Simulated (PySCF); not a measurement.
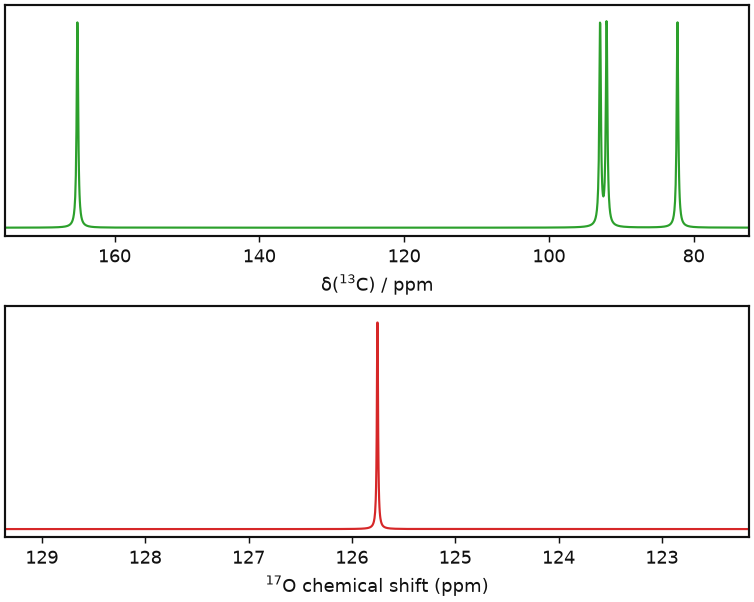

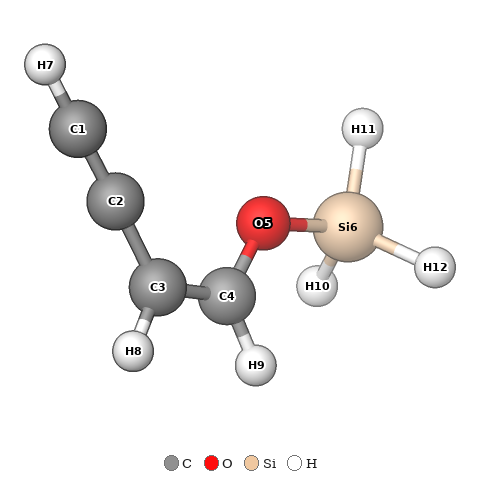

Spectrum and numbered structure of C₄H₆OSi, SMILES C#C/C=C\O[SiH3]. GIAO shifts, PBE0/pcSseg-1 (IEF-PCM methanol) with PySCF 2.14.0, at a PBE0-D3(BJ)/def2-SVP geometry (no frequency check), against TMS for ¹³C and H₂O for ¹⁷O computed at the same level (¹⁷O: a single water molecule, while the usual scale starts at liquid water and gives values some tens of ppm lower). fully decoupled, line heights follow the number of nuclei, widths are arbitrary (no quadrupolar broadening); values of one conformer, averaged over methyl-type rotors and exact or near symmetry; other conformers aren't averaged in.

**Which ¹³C nuclei are the least shielded, and which the most?**

Least shielded: C4 at 165.1 ppm. Most shielded: C2 at 82.2 ppm.

**Where does the ¹⁷O line lie?**

At 125.8 ppm (O5).

Cost: the PBE0/pcSseg-1 NMR shielding run behind this (12 atoms in its input) needed 18 s on one thread of Arm Neoverse N1, with a peak memory of 0.73 GiB. The host was shared with other jobs.
